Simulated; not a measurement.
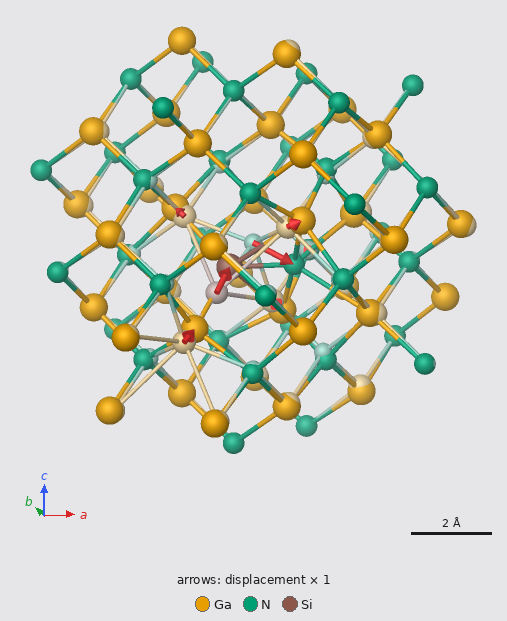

A relaxation of a defect cell of composition Ga$_{32}$N$_{32}$Si. The starting structure is drawn faded, the final one solid; red arrows show the displacements, at their true length.

A ball-and-stick model of the atoms within 5.8 Å of the atom that moves most (axes of the cell of the calculation (origin shifted)), seen slightly off an axis.

All numbers below come from an electronic-structure code, DFT, PBEsol, PAW, plane waves. Set-up: plane-wave cutoff 420 eV; k-point mesh 1 × 1 × 1; mesh shifted by (0.25, 0.25, 0.25); no spin polarisation; atoms relaxed in a fixed cell; force threshold 0.03 eV/Å; at most 80 steps.

Question: What did the optimiser do to the structure, and how much energy did it gain?

Answer: The atom that moves furthest is an N atom (1.18 Å along [2 −1 −1]). By element the largest moves are N 1.18 Å, Si 0.89 Å, Ga 0.52 Å. The cell stays as it was. Some distances before and after: Ga–N 1.876 → 3.358 Å, Ga–N 3.640 → 2.343 Å, N–Si 2.511 → 3.305 Å, N–Si 2.400 → 3.172 Å. New bonds form: Ga–N (2.98 → 2.30 Å), Ga–N (3.64 → 2.34 Å). Bonds break: Ga–N (1.88 → 3.36 Å). Bond angles that change, for instance: Ga–N–Ga 120.6° → 176.4°, Ga–Si–N 176.8° → 121.9°, N–Ga–N 120.8° → 84.4°. Over 12 geometry steps the energy falls by 6.752 eV per cell of the calculation. The largest force component goes from 8.8 to 0.018 eV/Å.

The PBEsol relaxation behind this (65 atoms in its input) needed 2 min on 7 threads of Arm Neoverse V2. Launch command: `dft run in.yaml --threads 7 --pin off --max-ram 13300MiB --runs-dir r --events-out ev --progress --plain`. The host was shared with other jobs. The program was a development build.
